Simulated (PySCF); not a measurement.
C3H12GeOSi

The calculation's input:

```
{"job": {"kind": "uv", "xc": "wB97X-D", "basis": "def2-SVPD", "nstates": 8, "ntriplets": 3}, "charge": 0, "multiplicity": 1}
C     -2.294015     0.921903     0.306643
C     -2.414977    -0.513444    -0.194607
Si    -0.756887    -1.451443    -0.088891
Ge     0.895990    -0.294444    -1.290123
O      2.055992     0.046321     0.018044
C      3.287694     0.693354    -0.172655
H     -3.237612     1.454766     0.200758
H     -2.010909     0.937457     1.356787
H     -1.534339     1.461430    -0.260189
H     -2.768936    -0.504125    -1.227987
H     -3.174140    -1.036951     0.387594
H     -0.345029    -1.575361     1.311977
H     -0.931940    -2.800199    -0.648671
H      1.723972    -0.990927    -2.377772
H      0.630911     1.061059    -1.966265
H      3.809633     0.697193     0.786444
H      3.905044     0.173370    -0.911224
H      3.150789     1.726358    -0.506278
```

Run with:

```sh
OMP_NUM_THREADS=1 python probes_run.py task.json out
```

Geometry: GFN2-xTB.

These are results of PySCF, wB97X-D/def2-SVPD, SCF density, gas phase, not measurements.

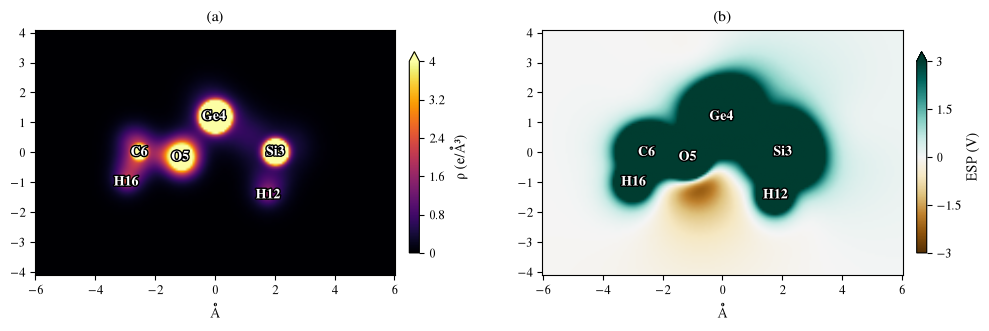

Figure 1. (a) electron density; (b) electrostatic potential on the plane of atoms Ge4, O5 and C6.

Describe what can be read from this map.

The section cuts through Si, Ge, O, C and H sites.
C–O (1.40 Å): ρ at the midpoint is about 2.1 e/Å³, with its minimum of 1.7 e/Å³ about 0.5 Å from C.
Ge–O (1.78 Å): ρ is about 0.94 e/Å³ halfway.
Si–Ge (2.35 Å): ρ is about 0.65 e/Å³ halfway.
C–H (1.09 Å): ρ is about 2 e/Å³ halfway.
Si–H (1.47 Å): the density is about 0.79 e/Å³ at the midpoint.
In this plane, outside the dense part of the molecule, the potential is most negative (−2.2 V) near O5.

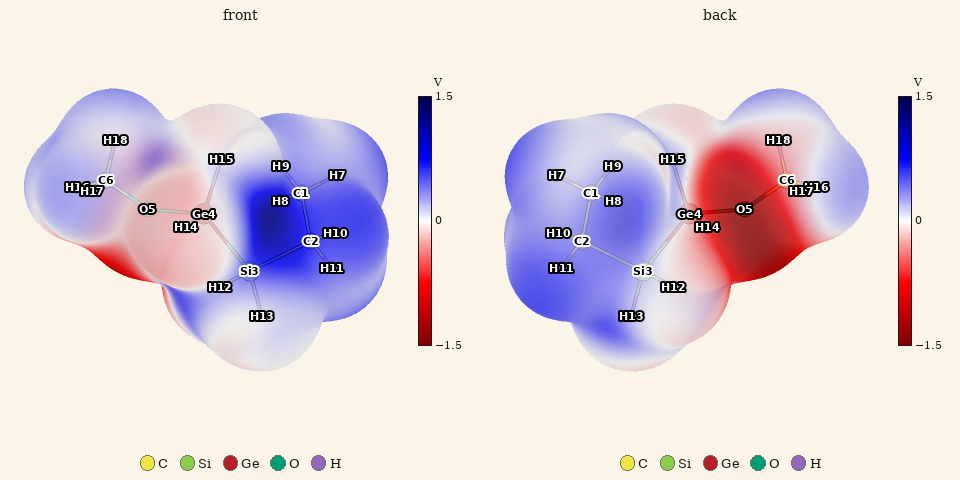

Figure 2. The molecular electrostatic potential painted on the density surface at 0.001 e/bohr³, seen from the front and from behind; the colour scale runs from red (negative) to blue (positive).

Which sites attract a positive test charge, and which a negative one?

A positive charge is drawn to the negative regions and a negative charge to the positive ones. The most negative region (about −1.4 V) lies over O5, the most positive (about +1.2 V) over Ge4. O5 is a likely acceptor of a hydrogen bond.

Time and hardware: the TDDFT wB97X-D/def2-SVPD run behind this (18 atoms in its input) took 2.3 min of wall time on one thread of Arm Neoverse N1, with a peak memory of 1.1 GiB. The host was shared with other jobs, which can slow a run.
